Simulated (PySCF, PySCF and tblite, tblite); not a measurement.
**C₆H₇BF₂: a path driven as rotation about a bond, and NMR exchange**

Aim: the barrier and rate of rotation about a bond in C₆H₇BF₂ (`C=CB(F)C1=CC[C@H]1F`), and what it does to NMR lines.

Programs: PySCF 2.14.0 with density-fitted response routines of our own, and tblite 0.8.0. All values are computed, except where a source is named. Atoms count from 0 throughout.

## 1. The molecule as given

16 atoms, charge 0, multiplicity 1; geometry from: force field or distance geometry start.

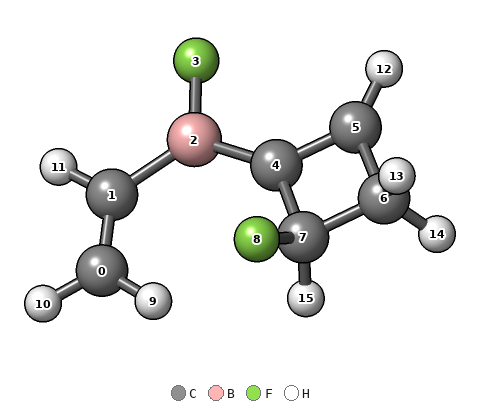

The starting geometry (carbon grey, boron pink, fluorine green, hydrogen white), atoms numbered.

## 2. GFN2-xTB relaxation, start minimum

Job settings and geometry (Å):

```
{"job": {"xc": "GFN2-xTB", "basis": "xTB", "kind": "relax"}, "charge": 0, "multiplicity": 1}
C      2.497000    -0.013300    -0.719900
C      2.133000    -1.005500     0.084500
B      0.681700    -1.262400     0.624400
F      0.440000    -2.418100     1.432300
C     -0.548900    -0.310000     0.344200
C     -1.899400    -0.364600     0.694300
C     -2.163600     0.923700    -0.017600
C     -0.777700     0.985800    -0.378600
F     -0.114900     2.029500     0.228800
H      1.771300     0.712700    -1.082700
H      3.518800     0.083400    -1.038100
H      2.899700    -1.713400     0.415100
H     -2.507500    -1.058500     1.275100
H     -2.479400     1.721300     0.685800
H     -2.849900     0.784600    -0.878300
H     -0.607600     0.913800    -1.466300
```

Run with:

```console
OMP_NUM_THREADS=1 python ens_run.py task.json out
```

One launch serves the whole session.

The program printed:

```text
step      E/eV     max force
  0    -735.96241    4.397
  1    -736.35041    1.448
  2    -736.44016    0.678
  3    -736.48185    0.687
  4    -736.50569    0.401
  5    -736.52219    0.291
  6    -736.53084    0.196
  7    -736.53531    0.203
  8    -736.53885    0.191
  9    -736.54065    0.133
 10    -736.54178    0.083
 11    -736.54282    0.087
 12    -736.54383    0.079
 13    -736.54462    0.073
 14    -736.54529    0.068
 15    -736.54618    0.098
 16    -736.54759    0.119
 17    -736.54953    0.119
 18    -736.55148    0.113
 19    -736.55298    0.084
 20    -736.55417    0.091
 21    -736.55517    0.073
 22    -736.55600    0.073
 23    -736.55667    0.057
 24    -736.55718    0.057
 25    -736.55758    0.054
 26    -736.55794    0.047
 27    -736.55830    0.042
 28    -736.55861    0.043
 29    -736.55884    0.047
 30    -736.55903    0.037
 31    -736.55923    0.031
 32    -736.55946    0.039
 33    -736.55972    0.041
 34    -736.56000    0.040
 35    -736.56028    0.039
 36    -736.56051    0.035
 37    -736.56065    0.029
 38    -736.56075    0.027
 39    -736.56085    0.028
 40    -736.56097    0.037
 41    -736.56109    0.033
 42    -736.56117    0.021
 43    -736.56121    0.018
 44    -736.56125    0.017
 45    -736.56129    0.022
 46    -736.56134    0.027
 47    -736.56141    0.022
 48    -736.56149    0.029
 49    -736.56160    0.035
 50    -736.56176    0.040
 51    -736.56200    0.048
 52    -736.56229    0.045
 53    -736.56263    0.050
 54    -736.56297    0.046
 55    -736.56322    0.035
 56    -736.56340    0.035
 57    -736.56358    0.032
 58    -736.56381    0.037
 59    -736.56410    0.044
 60    -736.56443    0.037
 61    -736.56477    0.042
 62    -736.56510    0.045
 63    -736.56532    0.082
 64    -736.56564    0.045
 65    -736.56585    0.026
 66    -736.56598    0.025
 67    -736.56603    0.024
 68    -736.56610    0.020
 69    -736.56617    0.019
 70    -736.56624    0.013
 71    -736.56628    0.011
 72    -736.56630    0.010
 73    -736.56631    0.009
 74    -736.56633    0.008
 75    -736.56634    0.010
 76    -736.56636    0.011
 77    -736.56637    0.010
 78    -736.56638    0.008
 79    -736.56639    0.007
 80    -736.56639    0.008
 81    -736.56640    0.007
 82    -736.56640    0.006
 83    -736.56641    0.005
 84    -736.56641    0.004
 85    -736.56641    0.004
 86    -736.56641    0.003
```

Gain 0.604 eV; displacement 0.20 Å root mean square.

## 3. Relaxed scan, rotation

Job settings and geometry (Å):

```
{"job": {"xc": "GFN2-xTB", "basis": "xTB", "coordinate": [["t", [1, 2, 4, 5], 0.25], ["t", [1, 2, 4, 7], 0.25], ["t", [3, 2, 4, 5], 0.25], ["t", [3, 2, 4, 7], 0.25]], "kind": "drive"}, "charge": 0, "multiplicity": 1}
C      2.582134     0.022173    -0.567330
C      2.107629    -1.059298     0.048487
B      0.665686    -1.237300     0.598192
F      0.431435    -2.303427     1.364582
C     -0.552821    -0.320890     0.329248
C     -1.839953    -0.363404     0.729577
C     -2.255177     0.900091     0.041918
C     -0.805766     0.930316    -0.496750
F     -0.088823     2.050161    -0.151219
H      1.975743     0.895949    -0.732827
H      3.602397     0.087062    -0.913835
H      2.789876    -1.889689     0.200423
H     -2.400738    -1.061125     1.324615
H     -2.475763     1.729465     0.712088
H     -3.043659     0.818102    -0.705268
H     -0.699798     0.810758    -1.578956
```

The program printed:

```text
point  coordinate     E/eV
  0     16.100     -736.55381
  1     31.000     -736.52649
  2     46.000     -736.49640
  3     61.100     -736.47461
  4     76.100     -736.45296
  5     91.300     -736.44157
  6    106.500     -736.44761
  7    121.600     -736.48332
  8    136.500     -736.50987
  9    151.400     -736.52422
 10    166.200     -736.51906
 11    181.000     -736.49467
```

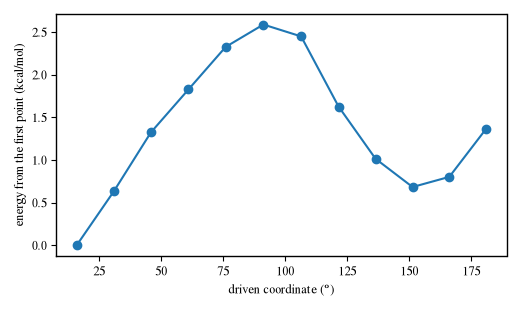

Energy along the scan.

## 4. Nudged elastic band, leg 1

The job, as its differences from that of step 3:

```diff
@@ -1,2 +1,2 @@
-{"job": {"xc": "GFN2-xTB", "basis": "xTB", "coordinate": [["t", [1, 2, 4, 5], 0.25], ["t", [1, 2, 4, 7], 0.25], ["t", [3, 2, 4, 5], 0.25], ["t", [3, 2, 4, 7], 0.25]], "kind": "drive"}, "charge": 0, "multiplicity": 1}
+{"job": {"xc": "GFN2-xTB", "basis": "xTB", "kind": "neb"}, "charge": 0, "multiplicity": 1}
 C      2.582134     0.022173    -0.567330
```

The program printed:

```text
image   E - E0 / eV
  0       0.0000
  1       0.0386
  2       0.0964
  3       0.1243
  4       0.1150
  5       0.0684
  6       0.0379
```

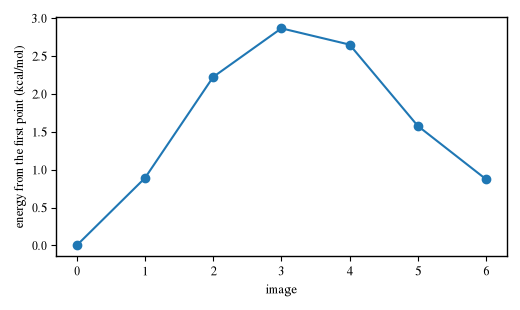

Energy along the band.

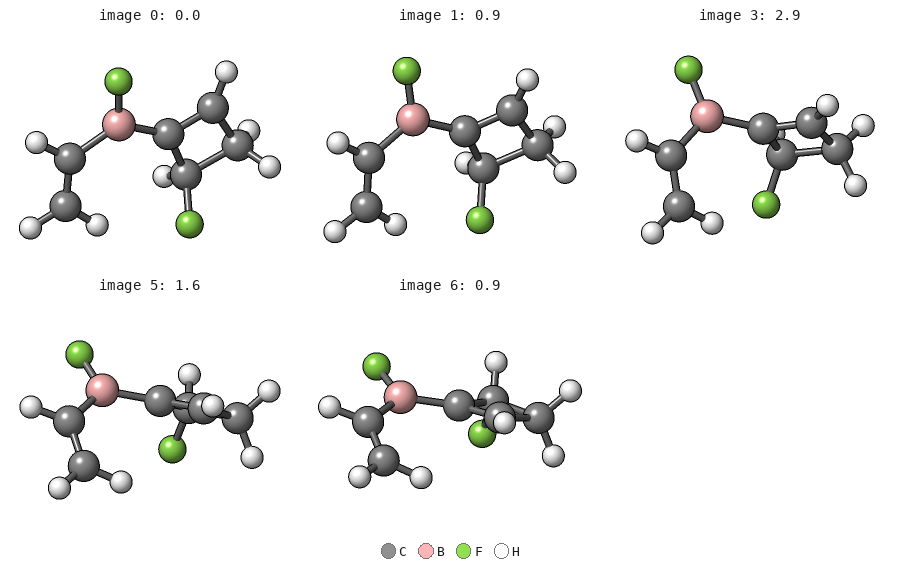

Images along the band, with energies in kcal/mol.

## 5. Saddle search, leg 1

Job settings and geometry (Å):

```
{"job": {"xc": "GFN2-xTB", "basis": "xTB", "kind": "saddle"}, "charge": 0, "multiplicity": 1}
C      2.565556     0.188754     0.118758
C      2.098041    -1.057974     0.143722
B      0.601247    -1.433507    -0.036095
F      0.302182    -2.685556    -0.365629
C     -0.570489    -0.413438     0.108644
C     -1.457978    -0.013654     1.026860
C     -2.116473     1.032103     0.173427
C     -1.135970     0.557335    -0.922280
F     -0.263576     1.518275    -1.369867
H      1.909308     1.032430    -0.018690
H      3.616848     0.416429     0.207221
H      2.808315    -1.868868     0.266204
H     -1.654424    -0.316686     2.038977
H     -1.949501     2.059321     0.492210
H     -3.171361     0.887817    -0.055238
H     -1.581723     0.097218    -1.808226
```

The program printed:

```text
step      E/eV     max force
  0    -736.44212   0.0442
  1    -736.44615   0.0856
  2    -736.44508   0.0313
  3    -736.44653   0.0377
  4    -736.44691   0.0569
  5    -736.44707   0.0583
  6    -736.44726   0.0394
  7    -736.44707   0.0646
  8    -736.44727   0.0142
  9    -736.44741   0.0316
 10    -736.44727   0.0726
 11    -736.44741   0.0115
 12    -736.44742   0.0045
 13    -736.44742   0.0014
lowest wavenumbers (cm-1): -38.6 75.4 81.4 111.3 174.8 223.7
```

Point group C1; 1 imaginary mode, 39i cm⁻¹, carried by F8, F3, C0, C5. Steps downhill from it reached both ends.

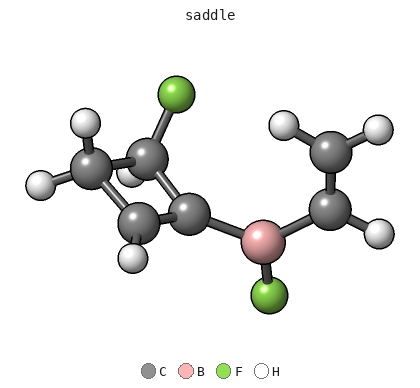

The saddle point.

## 6. Shieldings, start: PBE0/pcSseg-1

Job settings and geometry (Å):

```
{"job": {"kind": "nmr", "xc": "PBE0", "basis": "pcSseg-1", "pop": false}, "charge": 0, "multiplicity": 1}
C      2.582134     0.022173    -0.567330
C      2.107629    -1.059298     0.048487
B      0.665686    -1.237300     0.598192
F      0.431435    -2.303427     1.364582
C     -0.552821    -0.320890     0.329248
C     -1.839953    -0.363404     0.729577
C     -2.255177     0.900091     0.041918
C     -0.805766     0.930316    -0.496750
F     -0.088823     2.050161    -0.151219
H      1.975743     0.895949    -0.732827
H      3.602397     0.087062    -0.913835
H      2.789876    -1.889689     0.200423
H     -2.400738    -1.061125     1.324615
H     -2.475763     1.729465     0.712088
H     -3.043659     0.818102    -0.705268
H     -0.699798     0.810758    -1.578956
```

The program printed:

```text
coarse grid: 14120 points
cycle   1  E = -456.6788366608  dE =  1.245e+00  |g| = 6.694e-01  |ddm| = 3.647e+00
cycle   2  E = -456.6297898774  dE =  4.905e-02  |g| = 9.107e-01  |ddm| = 1.083e+00
cycle   3  E = -456.7609184033  dE = -1.311e-01  |g| = 9.446e-02  |ddm| = 6.362e-01
cycle   4  E = -456.7626153839  dE = -1.697e-03  |g| = 3.510e-02  |ddm| = 9.217e-02
cycle   5  E = -456.7628891002  dE = -2.737e-04  |g| = 9.213e-03  |ddm| = 3.306e-02
cycle   6  E = -456.7629064650  dE = -1.736e-05  |g| = 4.805e-03  |ddm| = 1.153e-02
cycle   7  E = -456.7629120026  dE = -5.538e-06  |g| = 5.861e-04  |ddm| = 3.733e-03
final grid: 139272 points
cycle   8  E = -456.8266508796  dE = -5.405e-05  |g| = 8.329e-03  |ddm| = 3.316e-02
cycle   9  E = -456.8266433707  dE =  7.509e-06  |g| = 1.064e-02  |ddm| = 1.433e-02
cycle  10  E = -456.8266672691  dE = -2.390e-05  |g| = 1.300e-03  |ddm| = 7.781e-03
cycle  11  E = -456.8266675410  dE = -2.719e-07  |g| = 2.695e-04  |ddm| = 1.106e-03
cycle  12  E = -456.8266675523  dE = -1.135e-08  |g| = 9.027e-05  |ddm| = 2.184e-04
cycle  13  E = -456.8266675539  dE = -1.555e-09  |g| = 4.025e-05  |ddm| = 8.459e-05
cycle  14  E = -456.8266675543  dE = -4.087e-10  |g| = 7.714e-06  |ddm| = 3.937e-05
converged SCF energy = -456.8266675543

GIAO shielding tensors (ppm)
atom      isotropic    diamagn.    paramagn.     s11        s22        s33       span
  0 C       30.486     256.449    -225.962   -101.425     23.498    169.386    270.811
  1 C       42.753     258.714    -215.961    -72.889     31.263    169.885    242.774
  2 B       62.646     190.858    -128.211     30.704     70.307     86.928     56.224
  3 F      229.587     468.824    -239.238     64.373    156.136    468.250    403.877
  4 C       26.026     255.223    -229.197    -87.025     23.912    141.191    228.216
  5 C       15.444     255.278    -239.835   -114.500     -0.863    161.694    276.194
  6 C      143.495     256.488    -112.993    132.221    142.988    155.277     23.056
  7 C       96.509     242.529    -146.021     62.421     83.106    143.998     81.576
  8 F      368.885     474.100    -105.215    343.836    375.158    387.659     43.823
  9 H       24.522      33.863      -9.341     22.897     23.257     27.412      4.515
 10 H       24.731      28.036      -3.306     22.042     24.605     27.546      5.505
 11 H       25.131      29.189      -4.057     22.716     24.547     28.132      5.416
 12 H       23.958      32.644      -8.686     21.415     24.336     26.122      4.708
 13 H       28.693      29.599      -0.907     25.988     27.443     32.647      6.659
 14 H       28.609      29.275      -0.666     25.647     26.845     33.334      7.687
 15 H       26.060      30.200      -4.140     23.439     25.352     29.388      5.949
```

Wall time 27 s (1 thread of Intel Xeon Platinum 8488C, shared host); peak memory 0.85 GiB.

This run: HOMO -7.87 eV, LUMO -1.97 eV; dipole 1.63 D.

[end of part 1 of 2]
